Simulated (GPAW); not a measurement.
# Cutoff, mesh and smearing for C/Au(100)

Wanted: a convergence study on the slab C/Au(100).

Program: GPAW 26.7.0. Level of theory: GPAW, PAW setups; slab in vacuum. Results are calculated unless marked as measured.

## Step 1: The structure

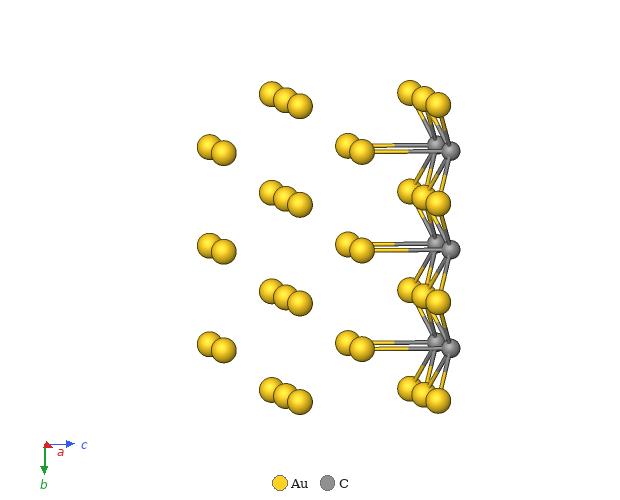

The starting structure, seen from the side, with the c axis across the page (gold yellow, carbon grey). 2×3×1 cells are drawn. Some periodic images of atoms are drawn too.

The cell holds 5 atoms: 4 Au and 1 C. Cell: a = 2.885 Å, b = 2.885 Å, c = 20.697 Å, α = 90.0°, β = 90.0°, γ = 90.0°. Vacuum lies along c.

## Step 2: Relaxation

The atoms are relaxed first, since the surface dipole, and with it the work function, follows the positions of the outer layers. The lowest 2 atoms are held at bulk positions and keep their forces.

Input file run.py:

```python
import json
import numpy as np
from ase import Atoms
from ase.constraints import FixAtoms
from ase.optimize import BFGS
from gpaw import GPAW, PW

slab = Atoms(
    ['Au', 'Au', 'Au', 'Au', 'C'],
    positions=[
        [1.44250, 1.44250, 7.00000],
        [0.00000, 0.00000, 9.04000],
        [1.44250, 1.44250, 11.08000],
        [0.00000, 0.00000, 13.12000],
        [1.44250, 1.44250, 13.69689]],
    cell=[[2.885, 0.0, 0.0], [0.0, 2.885, 0.0], [0.0, 0.0, 20.69689]],
    pbc=[True, True, False])

slab.calc = GPAW(mode=PW(500), xc='PBE', kpts={'size': (11, 11, 1), 'gamma': True},
                 occupations={'name': 'fermi-dirac', 'width': 0.1}, nbands='140%',
                 convergence={'density': 0.0001}, maxiter=200,
                 poissonsolver={'dipolelayer': 'xy'},
                 symmetry={'tolerance': 1e-3, 'extra_ids': [1, 1, 0, 0, 0]}, txt='slab.txt')
result = {}
slab.set_constraint(FixAtoms([0, 1]))
path = []
opt = BFGS(slab, maxstep=0.2)
opt.attach(lambda: path.append((slab.get_potential_energy(), slab.positions.tolist(), slab.get_forces().tolist())))
result['relaxed'] = bool(opt.run(fmax=0.05, steps=30))
result['path'] = path
energy = slab.get_potential_energy()
fermi = slab.calc.get_fermi_level()
v = slab.calc.get_electrostatic_potential().mean((0, 1)) - fermi
n = slab.calc.get_pseudo_density().mean((0, 1))
L = slab.cell[2, 2]
z = np.arange(len(v)) * L / len(v)
low, high = slab.positions[:, 2].min(), slab.positions[:, 2].max()
below, above = np.interp([low - 4.8, high + 4.8], z, v)
slopes = [np.interp(x, z, np.gradient(v, z)) for x in (low - 4.8, high + 4.8)]
eps = np.array([[slab.calc.get_eigenvalues(k, s) for k in range(len(slab.calc.get_ibz_k_points()))]
                for s in range(slab.calc.get_number_of_spins())]) - fermi
top, bottom = eps[eps < 0].max(), eps[eps > 0].min()
dipole = slab.get_dipole_moment()[2]
print(f'energy {energy:.4f} eV, Fermi level {fermi:.4f} eV, dipole {dipole:.5f} e A')
print(f'potential 4.8 A off the faces, from the Fermi level: lower {below:.4f} eV, upper {above:.4f} eV')
print(f'slope of the potential there: lower {slopes[0]:.5f}, upper {slopes[1]:.5f} eV/A')
print(f'nearest levels on the mesh: {top:.4f} and {bottom:.4f} eV')
print('magnetic moment', round(slab.get_magnetic_moment(), 3))
result.update(energy=energy, fermi=fermi, dipole=dipole, below=below, above=above, slopes=slopes, edges=[top, bottom],
              z=z.tolist(), v=v.tolist(), n=n.tolist(), positions=slab.positions.tolist(),
              forces=slab.get_forces(apply_constraint=False).tolist(), moments=slab.get_magnetic_moments().tolist())
json.dump(result, open('result.json', 'w'))
```

On the command line:

```console
$ OMP_NUM_THREADS=1 OPENBLAS_NUM_THREADS=1 python run.py
```

Log:

```text
Step          Energy          fmax
BFGS:    0      -16.202948        1.039453
BFGS:    1      -16.230816        0.930106
BFGS:    2      -16.321505        0.486490
BFGS:    3      -16.336308        0.602407
BFGS:    4      -16.361828        0.852158
BFGS:    5      -16.407569        1.012830
BFGS:    6      -16.475469        0.988605
BFGS:    7      -16.539274        0.875706
BFGS:    8      -16.583652        0.709562
BFGS:    9      -16.605160        0.505712
BFGS:   10      -16.620160        0.411026
BFGS:   11      -16.673338        0.581897
BFGS:   12      -16.683263        0.595493
BFGS:   13      -16.718745        0.756170
BFGS:   14      -16.760469        0.785228
BFGS:   15      -16.765849        1.656876
BFGS:   16      -16.876817        0.437552
BFGS:   17      -16.885207        0.989928
BFGS:   18      -16.920240        0.891179
BFGS:   19      -17.067251        0.361817
BFGS:   20      -17.154677        0.486607
BFGS:   21      -17.204489        0.502007
BFGS:   22      -17.229119        0.171282
BFGS:   23      -17.230539        0.040330
energy -17.2039 eV, Fermi level 1.6685 eV, dipole 0.02648 e A
potential 4.8 A off the faces, from the Fermi level: lower 4.9894 eV, upper 4.3915 eV
slope of the potential there: lower 0.00006, upper 0.00004 eV/A
nearest levels on the mesh: -0.0372 and 0.0094 eV
magnetic moment 0.0
```

It took 33 min on 1 thread of Arm Neoverse V1, shared host; peak memory 0.25 GiB.

Relaxation path (22 of 24):

| step | energy less that of the first step (eV) | largest force (eV/Å) |
| --- | --- | --- |
| 1 | 0.0000 | 1.0395 |
| 2 | -0.0275 | 0.9301 |
| 3 | -0.1159 | 0.4865 |
| 4 | -0.1303 | 0.6024 |
| 5 | -0.1560 | 0.8522 |
| 6 | -0.2021 | 1.0128 |
| 8 | -0.3350 | 0.8757 |
| 9 | -0.3788 | 0.7096 |
| 10 | -0.3998 | 0.5057 |
| 11 | -0.4146 | 0.4110 |
| 12 | -0.4696 | 0.5819 |
| 13 | -0.4794 | 0.5955 |
| 14 | -0.5138 | 0.7562 |
| 15 | -0.5476 | 0.7852 |
| 16 | -0.5553 | 1.6569 |
| 17 | -0.6702 | 0.4376 |
| 19 | -0.7135 | 0.8912 |
| 20 | -0.8628 | 0.3618 |
| 21 | -0.9528 | 0.4866 |
| 22 | -1.0048 | 0.5020 |
| 23 | -1.0303 | 0.1713 |
| 24 | -1.0315 | 0.0403 |

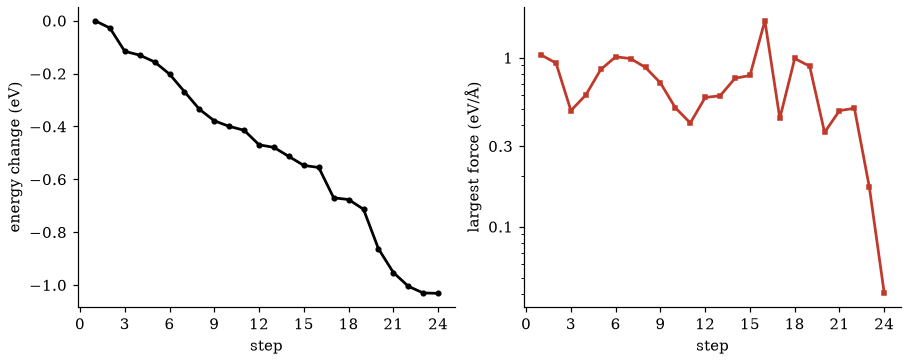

Energy and largest force along the relaxation.

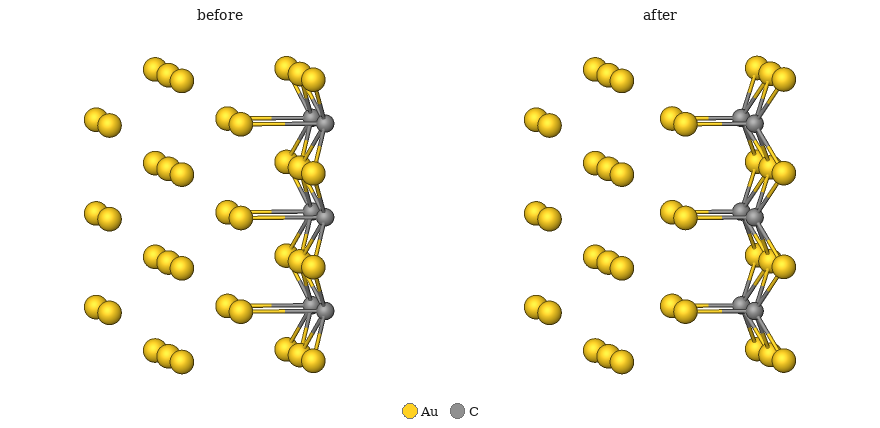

The structure before and after the relaxation, drawn at the same scale.

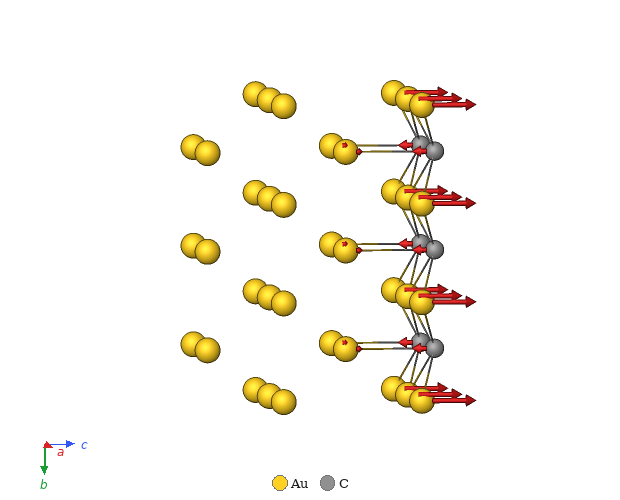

Displacements in the relaxation, exaggerated; the longest in the cell stands for 0.95 Å. 2×3×1 cells are drawn. Some periodic images of atoms are drawn too.

The atoms that moved most (Å):

| atom | dx | dy | dz | length |
| --- | --- | --- | --- | --- |
| Au4 | 0.000 | 0.000 | 0.948 | 0.948 |
| C5 | 0.000 | 0.000 | -0.328 | 0.328 |
| Au3 | 0.000 | 0.000 | 0.142 | 0.142 |

The relaxed structure:

```
Au C
1.0
     2.88500    0.00000    0.00000
     0.00000    2.88500    0.00000
     0.00000    0.00000   20.69689
Au C
4 1
Direct
  0.50000 0.50000 0.33822
  0.00000 0.00000 0.43678
  0.50000 0.50000 0.54223
  0.00000 0.00000 0.67973
  0.50000 0.50000 0.64594
```

Numbers from this step:

| Property | Result |
| --- | --- |
| dipole along the normal | 0.02648 e·Å |
| levels nearest the Fermi level on the mesh | -0.03716, 0.009353 eV from the Fermi level |
| upper work function | 4.392 eV |
| lower work function | 4.989 eV |

The electrostatic potential energy of an electron (without an applied field's), less the Fermi level, planar mean oscillates, so the rows of the table below give means over windows of 1 Å about each position, cut where the curve ends. Its maxima inside the range that stand out by 2 % of the span (Å: eV): 8.0: -1.44, 10.2: -0.358, 12.5: 1.92. Its minima: 7.0: -19.5, 9.0: -19.8, 11.2: -19.4, 14.0: -23.2.

Electrostatic potential energy of an electron (without an applied field's), less the Fermi level, planar mean against z; means over each step:

| z (Å) | electrostatic potential energy of an electron (without an applied field's), less the Fermi level, planar mean (eV) |
| --- | --- |
| 0 | 4.88 |
| 1 | 4.99 |
| 2 | 4.99 |
| 3 | 4.99 |
| 4 | 4.97 |
| 5 | 4.71 |
| 6 | 0.171 |
| 7 | -15.3 |
| 8 | -3.96 |
| 9 | -15.6 |
| 10 | -2.94 |
| 11 | -14.1 |
| 12 | -3.76 |
| 13 | -6.72 |
| 14 | -20.2 |
| 15 | -1.65 |
| 16 | 4.05 |
| 17 | 4.37 |
| 18 | 4.39 |
| 19 | 4.39 |
| 20 | 4.41 |

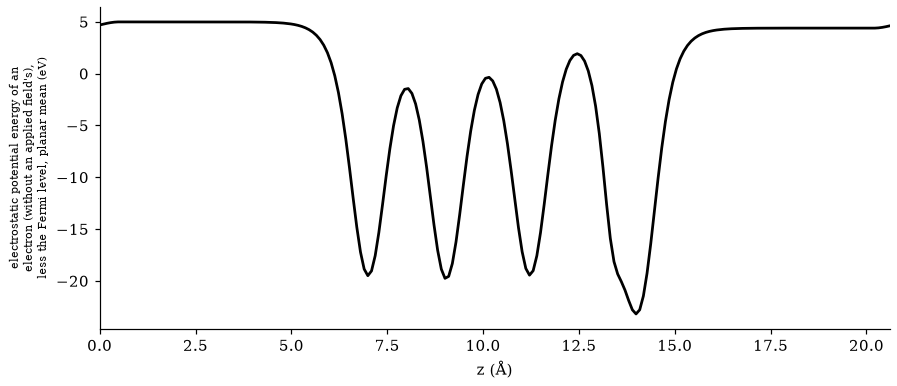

Electrostatic potential energy of an electron (without an applied field's), less the Fermi level, planar mean, plotted against z.

The pseudo valence density, planar mean oscillates, so the rows of the table below give means over windows of 2 Å about each position, cut where the curve ends. Its maxima inside the range that stand out by 2 % of the span (Å: e/Å³): 7.1: 1.08, 9.0: 1.11, 11.3: 1.09, 14.0: 1.23. Its minima: 8.0: 0.335, 10.2: 0.270, 12.5: 0.202.

Pseudo valence density, planar mean against z; means over each step:

| z (Å) | pseudo valence density, planar mean (e/Å³) |
| --- | --- |
| 2 | 6.6e-6 |
| 4 | 0.00163 |
| 6 | 0.330 |
| 8 | 0.638 |
| 10 | 0.569 |
| 12 | 0.527 |
| 14 | 0.779 |
| 16 | 0.0390 |
| 18 | 1.2e-4 |

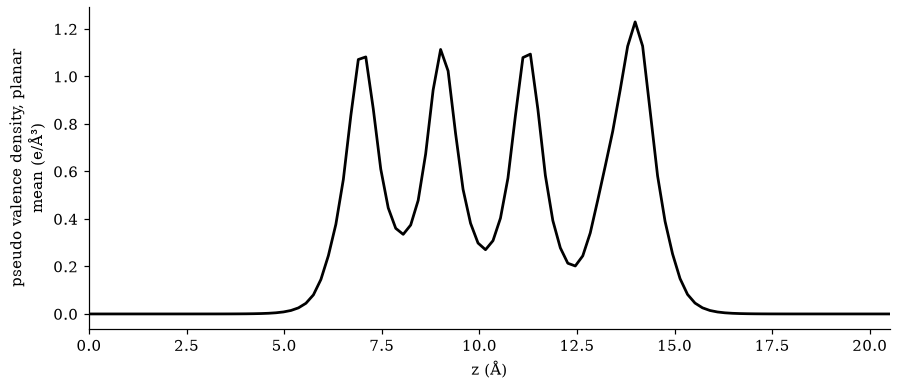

Pseudo valence density, planar mean against z.

The relaxation lowered the energy of the cell by 1.03 eV (energies extrapolated to zero smearing; the optimiser's log prints free energies). The largest force left on a free atom is 0.040 eV/Å.

## Step 3: Plane waves, PBE

With the geometry fixed, the planar mean of the potential gives the vacuum level on each side.

Changes to run.py since step 2:

```diff
@@ -3,4 +3,2 @@
 from ase import Atoms
-from ase.constraints import FixAtoms
-from ase.optimize import BFGS
 from gpaw import GPAW, PW
@@ -12,5 +10,5 @@
         [0.00000, 0.00000, 9.04000],
-        [1.44250, 1.44250, 11.08000],
-        [0.00000, 0.00000, 13.12000],
-        [1.44250, 1.44250, 13.69689]],
+        [1.44250, 1.44250, 11.22240],
+        [-0.00000, -0.00000, 14.06828],
+        [1.44250, 1.44250, 13.36892]],
     cell=[[2.885, 0.0, 0.0], [0.0, 2.885, 0.0], [0.0, 0.0, 20.69689]],
@@ -20,12 +18,6 @@
                  occupations={'name': 'fermi-dirac', 'width': 0.1}, nbands='140%',
-                 convergence={'density': 0.0001}, maxiter=200,
+                 convergence={'density': 1e-05}, maxiter=200,
                  poissonsolver={'dipolelayer': 'xy'},
-                 symmetry={'tolerance': 1e-3, 'extra_ids': [1, 1, 0, 0, 0]}, txt='slab.txt')
+                 symmetry={'tolerance': 1e-3}, txt='slab.txt')
 result = {}
-slab.set_constraint(FixAtoms([0, 1]))
-path = []
-opt = BFGS(slab, maxstep=0.2)
-opt.attach(lambda: path.append((slab.get_potential_energy(), slab.positions.tolist(), slab.get_forces().tolist())))
-result['relaxed'] = bool(opt.run(fmax=0.05, steps=30))
-result['path'] = path
 energy = slab.get_potential_energy()
```

Log:

```text
energy -17.2039 eV, Fermi level 1.6685 eV, dipole 0.02737 e A
potential 4.8 A off the faces, from the Fermi level: lower 4.9899 eV, upper 4.3912 eV
slope of the potential there: lower -0.00011, upper 0.00018 eV/A
nearest levels on the mesh: -0.0373 and 0.0094 eV
magnetic moment 0.0
```

Elapsed: 1.8 min, on 1 thread; peak memory 0.24 GiB.

Numbers from this step:

- dipole along the normal: 0.02737 e·Å
- levels nearest the Fermi level on the mesh: -0.03731, 0.009420 eV from the Fermi level
- upper work function: 4.391 eV
- lower work function: 4.990 eV

The electrostatic potential energy of an electron (without an applied field's), less the Fermi level, planar mean oscillates, so the rows of the table below give means over windows of 2 Å about each position, cut where the curve ends. Its maxima inside the range that stand out by 2 % of the span (Å: eV): 8.0: -1.44, 10.2: -0.358, 12.5: 1.92. Its minima: 7.0: -19.5, 9.0: -19.8, 11.2: -19.4, 14.0: -23.2.

The electrostatic potential energy of an electron (without an applied field's), less the Fermi level, planar mean by z; means over each step:

| z (Å) | electrostatic potential energy of an electron (without an applied field's), less the Fermi level, planar mean (eV) |
| --- | --- |
| 0 | 4.93 |
| 2 | 4.99 |
| 4 | 4.95 |
| 6 | -2.59 |
| 8 | -9.56 |
| 10 | -8.08 |
| 12 | -6.53 |
| 14 | -14.7 |
| 16 | 3.62 |
| 18 | 4.39 |
| 20 | 4.41 |

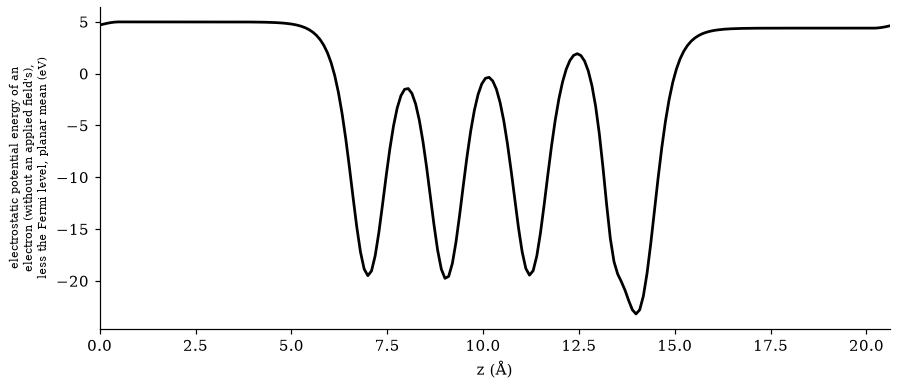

Electrostatic potential energy of an electron (without an applied field's), less the Fermi level, planar mean against z.

The pseudo valence density, planar mean oscillates, so the rows of the table below give means over windows of 2 Å about each position, cut where the curve ends. Its maxima inside the range that stand out by 2 % of the span (Å: e/Å³): 7.1: 1.08, 9.0: 1.11, 11.3: 1.09, 14.0: 1.23. Its minima: 8.0: 0.335, 10.2: 0.270, 12.5: 0.202.

Table of pseudo valence density, planar mean by z; means over each step:

| z (Å) | pseudo valence density, planar mean (e/Å³) |
| --- | --- |
| 2 | 6.5e-6 |
| 4 | 0.00163 |
| 6 | 0.330 |
| 8 | 0.638 |
| 10 | 0.569 |
| 12 | 0.527 |
| 14 | 0.779 |
| 16 | 0.0390 |
| 18 | 1.2e-4 |

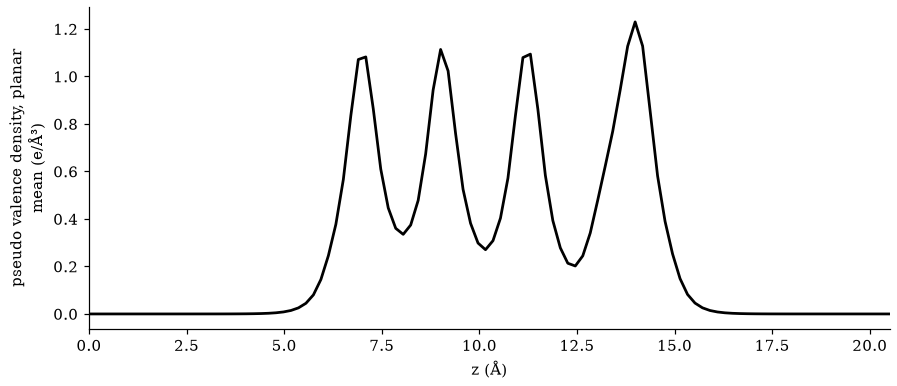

Pseudo valence density, planar mean, plotted against z.

Force by atom:

| atom | x (eV/Å) | y (eV/Å) | z (eV/Å) | size |
| --- | --- | --- | --- | --- |
| Au1 | 0.000 | 0.000 | -0.399 | 0.399 |
| Au2 | 0.000 | 0.000 | 0.402 | 0.402 |
| Au3 | 0.000 | 0.000 | 0.027 | 0.027 |
| Au4 | 0.000 | 0.000 | 0.009 | 0.009 |
| C5 | 0.000 | 0.000 | -0.038 | 0.038 |

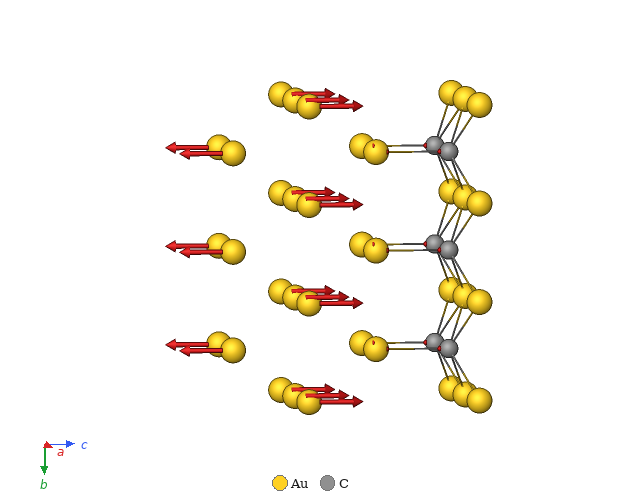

Force as arrows, the longest 0.402 eV/Å. 2×3×1 cells are drawn. Some periodic images of atoms are drawn too.

The potential is flat to 1.8e-4 eV/Å where it is read, so the vacuum is wide enough.

## Step 4: Cutoff 200

The cutoff limits how sharply the smooth valence waves can vary, which tells mostly near the atoms.

Changes to run.py since step 3:

```diff
@@ -16,3 +16,3 @@
 
-slab.calc = GPAW(mode=PW(500), xc='PBE', kpts={'size': (11, 11, 1), 'gamma': True},
+slab.calc = GPAW(mode=PW(200), xc='PBE', kpts={'size': (11, 11, 1), 'gamma': True},
                  occupations={'name': 'fermi-dirac', 'width': 0.1}, nbands='140%',
```

Log:

```text
energy -12.9358 eV, Fermi level 1.7123 eV, dipole 0.02980 e A
potential 4.8 A off the faces, from the Fermi level: lower 5.0267 eV, upper 4.4431 eV
slope of the potential there: lower 0.00372, upper 0.00435 eV/A
nearest levels on the mesh: -0.0522 and 0.0078 eV
magnetic moment 0.0
```

It took 33 s on 1 thread; peak memory 0.15 GiB.

The run finished. A setting was moved off its sound value on purpose, so it serves as a test and not as the result.

The fault put into the input: a cutoff under that of the base run: the energy of the cell lies 4.3 eV from the base value (ecut = 200).

The two runs compared:

| quantity | this run | sound run | difference |
| --- | --- | --- | --- |
| dipole along the normal (e·Å) | 0.029801 | 0.027374 | 0.00243 |
| upper work function (eV) | 4.4431 | 4.3912 | 0.0519 |
| lower work function (eV) | 5.0267 | 4.9899 | 0.0368 |

One result that differs is the dipole along the normal, 0.0298 e·Å against 0.0274 e·Å.

## Step 5: Cutoff 300

The cutoff limits how sharply the smooth valence waves can vary, which tells mostly near the atoms.

Changes to run.py since step 4:

```diff
@@ -16,3 +16,3 @@
 
-slab.calc = GPAW(mode=PW(200), xc='PBE', kpts={'size': (11, 11, 1), 'gamma': True},
+slab.calc = GPAW(mode=PW(300), xc='PBE', kpts={'size': (11, 11, 1), 'gamma': True},
                  occupations={'name': 'fermi-dirac', 'width': 0.1}, nbands='140%',
```

Log:

```text
energy -16.4120 eV, Fermi level 1.6754 eV, dipole 0.02721 e A
potential 4.8 A off the faces, from the Fermi level: lower 4.9941 eV, upper 4.4010 eV
slope of the potential there: lower -0.00052, upper 0.00048 eV/A
nearest levels on the mesh: -0.0294 and 0.0105 eV
magnetic moment 0.0
```

It took 57 s on 1 thread; peak memory 0.18 GiB.

The run finished. A setting was moved off its sound value on purpose, so it serves as a test and not as the result.

The fault put into the input: a cutoff under that of the base run: the energy of the cell lies 0.79 eV from the base value (ecut = 300).

The two runs compared:

| quantity | this run | sound run | difference |
| --- | --- | --- | --- |
| dipole along the normal (e·Å) | 0.027212 | 0.027374 | -1.6e-4 |
| upper work function (eV) | 4.4010 | 4.3912 | 0.00978 |
| lower work function (eV) | 4.9941 | 4.9899 | 0.00427 |

[end of part 1 of 2]

[Logs are printed without paths, hosts, clocks, repeated set-up lines and the standing remarks that a program may print on its own settings, such as how far it seeks lower states.]

[Hosts, paths, dates, database ids (printed as entryN), source tags and the programs' standing remarks are cut or masked in the printed files.]
